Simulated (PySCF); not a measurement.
## Geometry relaxation of C₂H₅B

- system: C₂H₅B
- method: PBE0-D3(BJ)/ma-def2-SVP geometry optimisation, gas phase (PySCF 2.14.0)

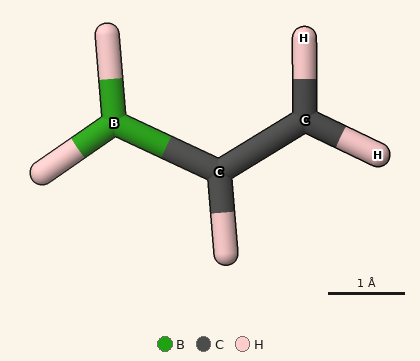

Fig. 1: The structure as given in the input (stick view, seen at a tilt).

## The input
```
{"job": {"xc": "PBE0", "basis": "ma-def2-SVP", "d3": "d3bj", "grid": 1, "kind": "geom"}, "charge": 0, "multiplicity": 1}
B      1.308711     0.040114     0.096995
C     -0.141466    -0.487367     0.103118
C     -1.208123     0.280977    -0.128963
H      2.202148    -0.684858     0.307639
H      1.512056     1.171609    -0.118847
H     -0.330869    -1.537145     0.305878
H     -1.104535     1.334324    -0.338059
H     -2.219809    -0.098828    -0.121411
```

The first line tells a small driver script what to run in PySCF; the rest is the geometry in Å.

Machine: 1 CPU thread, shared host.

Run as:
```bash
OMP_NUM_THREADS=1 python <driver script> task.json out
```

## Output
```
step   0  E = -103.80556360  max force = 0.019975
step   1  E = -103.80787066  max force = 0.002638
step   2  E = -103.80790684  max force = 0.000246
step   3  E = -103.80791255  max force = 0.000126
optimisation converged
```

## Trajectory as extended XYZ (Å, eV, eV/Å), 4 frames, from step=0 to step=3
```
8
Properties=species:S:1:pos:R:3:forces:R:3 step=0 energy=-2824.69326
B     1.3087    0.0401    0.0970   -0.9866  -0.3271  -0.0015
C    -0.1415   -0.4874    0.1031    0.5687  -0.2189   0.0872
C    -1.2081    0.2810   -0.1290   -0.0691   0.1634  -0.0384
H     2.2022   -0.6849    0.3076    0.8085  -0.5990   0.1784
H     1.5121    1.1716   -0.1188    0.1804   1.0272  -0.1979
H    -0.3309   -1.5372    0.3059   -0.0708  -0.4421   0.0842
H    -1.1045    1.3343   -0.3381    0.0953   0.6335  -0.1235
H    -2.2198   -0.0988   -0.1214   -0.5264  -0.2370   0.0115
8
Properties=species:S:1:pos:R:3:forces:R:3 step=1 energy=-2824.75604
B     1.2953    0.0340    0.0970    0.1356   0.0219   0.0057
C    -0.1447   -0.5110    0.1079   -0.0727  -0.0732   0.0095
C    -1.2059    0.2842   -0.1293   -0.0539   0.0427  -0.0121
H     2.2427   -0.6900    0.3112   -0.0278   0.0338  -0.0089
H     1.4939    1.2089   -0.1291   -0.0423  -0.0342   0.0038
H    -0.3468   -1.5714    0.3110    0.0139   0.0194  -0.0030
H    -1.0783    1.3532   -0.3394    0.0161  -0.0306   0.0072
H    -2.2380   -0.0891   -0.1250    0.0310   0.0202  -0.0022
8
Properties=species:S:1:pos:R:3:forces:R:3 step=2 energy=-2824.75702
B     1.2949    0.0314    0.0981    0.0082  -0.0040   0.0008
C    -0.1470   -0.5170    0.1089    0.0038   0.0052  -0.0004
C    -1.2031    0.2855   -0.1299   -0.0013  -0.0006  -0.0001
H     2.2459   -0.6854    0.3114   -0.0027   0.0120  -0.0022
H     1.4799    1.2072   -0.1291   -0.0126  -0.0110   0.0014
H    -0.3506   -1.5763    0.3115   -0.0017  -0.0018   0.0003
H    -1.0643    1.3525   -0.3387    0.0061  -0.0072   0.0019
H    -2.2373   -0.0791   -0.1280    0.0001   0.0074  -0.0017
8
Properties=species:S:1:pos:R:3:forces:R:3 step=3 energy=-2824.75718
B     1.2936    0.0298    0.0989   -0.0065  -0.0019  -0.0001
C    -0.1475   -0.5204    0.1095    0.0008   0.0022  -0.0004
C    -1.2008    0.2856   -0.1303    0.0049  -0.0024   0.0008
H     2.2481   -0.6814    0.3118    0.0027   0.0003   0.0004
H     1.4710    1.2061   -0.1291    0.0007   0.0011  -0.0002
H    -0.3532   -1.5795    0.3120   -0.0007   0.0007  -0.0001
H    -1.0556    1.3517   -0.3385    0.0001   0.0005  -0.0001
H    -2.2369   -0.0731   -0.1302   -0.0021  -0.0005  -0.0002
```

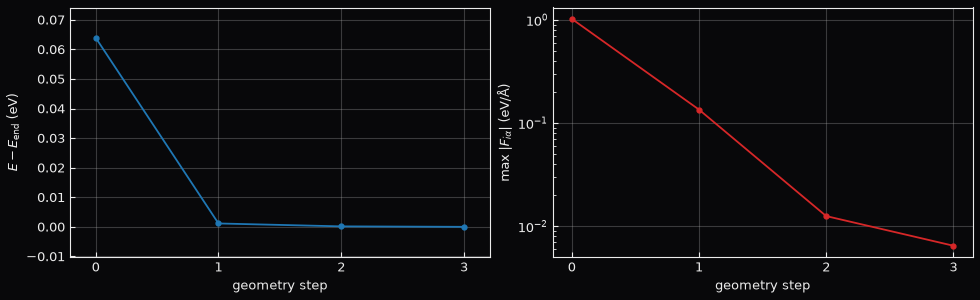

Fig. 2: Progress of the relaxation, step by step (steps are counted from 0).

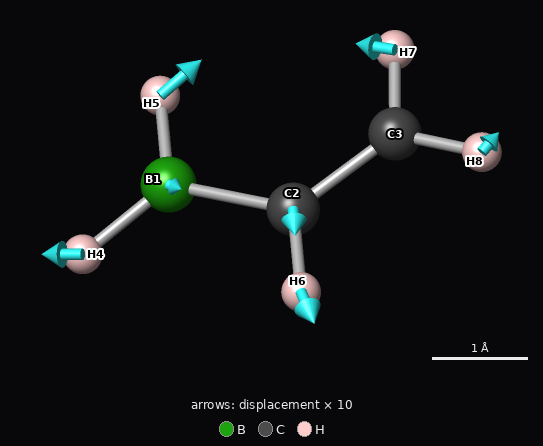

Fig. 3: The starting structure with the displacements as teal arrows, magnified 10 times (ball-and-stick view, seen at a tilt). The two geometries are laid on each other by the best rigid fit. The energy falls by 0.064 eV in 3 geometry steps. The largest force component goes from 1 to 0.0065 eV/Å. The atom that moves furthest after the best rigid fit is H5 (0.058 Å). By element the largest moves are H 0.058 Å, C 0.034 Å, B 0.017 Å. Among the contacts that change: B1–H4 1.170 → 1.209 Å, C3–H7 1.079 → 1.096 Å, C2–C3 1.335 → 1.348 Å, C2–H6 1.086 → 1.098 Å. Among the angles that change: B1–C2–C3 123.6° → 121.0°. (Atoms are counted from 1 in the order of the input.)

## Summary

```tsv
quantity	value
outcome	converged
total energy	−103.807913 hartree
dipole moment	1.34 D
point group	Cs
wall time	4.1 s
peak memory	0.32 GiB
```

Hardware: one thread of Arm Neoverse V2. The machine was shared with other jobs.
